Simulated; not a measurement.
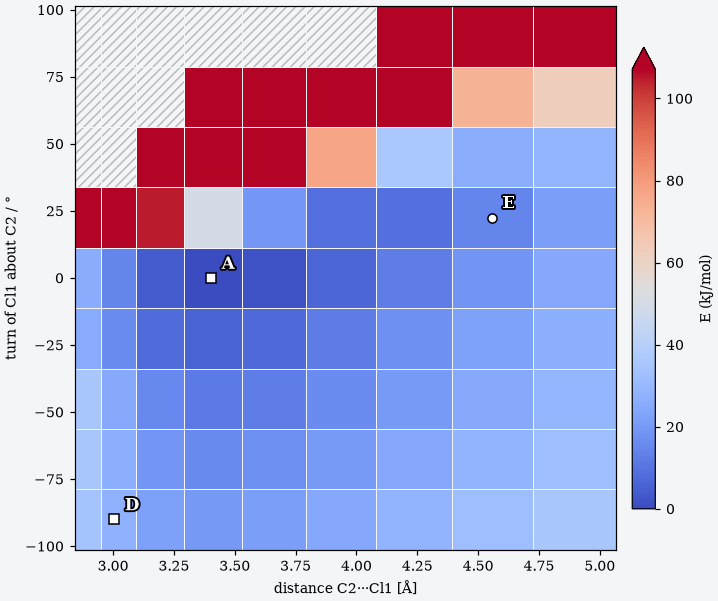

The pair Cl···C₂H₄O, charge −1. The turn is about an axis along (−0.60, −0.72, 0.35) in the frame of the relaxed pair, normal to the line between the partners. The first coordinate is: distance C2···Cl1; the second: turn of Cl1 about C2. Grid: 9 × 9 points. At 11 points there is no value (left out of the scan, as a rule where atoms come close). Energies are in kJ/mol, from the lowest grid point. Energies and slopes of some neighbouring points disagree (a jump in structure or state, or too coarse a mesh). Computed with an electronic-structure code, RKS BHLYP-D4/def2-SVPD.

Drawn: one coloured cell a grid point, one colour for all values above the top of the scale, hatched blanks where no value was computed, lettered points.

> Is A the lowest point of the computed grid?

Yes. A, at distance C2···Cl1 = 3.402 Å, turn of Cl1 about C2 = 0.0°, has the lowest energy of the grid.

> Rank the lettered points by energy, lowest first.

A (0 kJ/mol), E (15 kJ/mol), D (28 kJ/mol).

Cost: the run behind this (8 atoms in its input) took 8.5 min on one thread of Arm Neoverse V2. Launch command: `dft run input.yaml --threads 1 --pin off --max-ram 2560MiB --backend cpu --events-out ev --progress --plain --runs-dir out`. The host was shared, and the program was a development build.
